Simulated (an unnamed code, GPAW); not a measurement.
## Pt chain with one Ni atom in line: current against bias, fitted and tested on a withheld row

System: Pt chain with one Ni atom in line, 16 Pt and 1 Ni in the cell. Cell as run: a = 9.000, b = 9.000, c = 40.493 Å, angles 90.0, 90.0, 90.0°, 17 atoms.

Method: unnamed-code plane waves; relaxation of the junction with the lead ends held; PAW set soft_1; GPAW LCAO, PAW setups; Landauer transmission from Green's functions with principal layers (ASE), zero bias (GPAW 26.7.0). Settings shared by all rows: DZP basis, PBE, grid spacing 0.18 Å, smearing width 0.1 eV, energies (-2, 2, 0.025) eV, broadening 0.0001 eV, 1×1×2 SCF mesh, 10 k-points along the leads, period 12 Å, temperature 300 K, collinear spin, starting moments on Ni, summing to 1 μB. Spin-orbit coupling is left out, which matters for the heavy atoms here. The currents use the zero-bias T(E) throughout, which holds only while the bias is small against the distance to the nearest feature. One magnetic start was tried; another order may lie lower.

Current through one cell, from the zero-bias transmission. not self-consistent under bias; the bias window is split evenly.

The table, with one value held back:

```csv
bias (V),current (μA)
0.1,15.0
0.2,29.4
0.5,68.9
1,143.3
1.5,?
2,309.4
```

Q: Choose a law, fit it, and give the withheld current (bias = 1.5 V).

**Law.** With a transmission fixed at zero bias and a window split evenly, the current is odd in the bias: the first term is the conductance and the next ones follow the change of the transmission across the window. In symbols, I = c1 V + c3 V³ + c5 V⁵, with current in μA.

**Fit.** Least squares on 5 rows gives c1 = 139.064, c3 = 4.1303 and c5 = -0.055175.

```csv
bias (V),computed,fit,computed − fit
0.1,15.0,13.91,1.09
0.2,29.4,27.85,1.55
0.5,68.9,70.05,-1.15
1,143.3,143.14,0.16
2,309.4,309.40,0.00
```

In this fit the linear term is a conductance of 1.79 G₀ (G₀ = 77.48 μS).

**Prediction.** At bias = 1.5 V the law predicts 222.12 μA. The computed value is 225.3 μA, 3.18 above the prediction (1.4 % of it). The row lies between fitted rows, so this is an interpolation. The miss is 3.2 times the rms residual of the fit, 0.99.

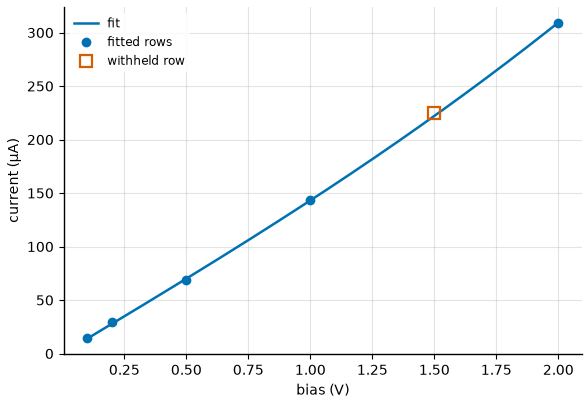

The rows, the fitted law and the withheld row.

Cost of the run (GPAW, transmission, PBE, LCAO, spin-polarised, NiPt16, 17 atoms, k-mesh 1×1×2, basis dzp, transverse mesh 1×1): 28 min of wall time on 1 thread of Arm Neoverse V1, shared host.

[Logs are printed without paths, hosts, clocks, repeated set-up lines and the standing remarks that a program may print on its own settings, such as how far it seeks lower states.]

[Hosts, paths, dates, database ids (printed as entryN), source tags and the programs' standing remarks are cut or masked in the printed files.]
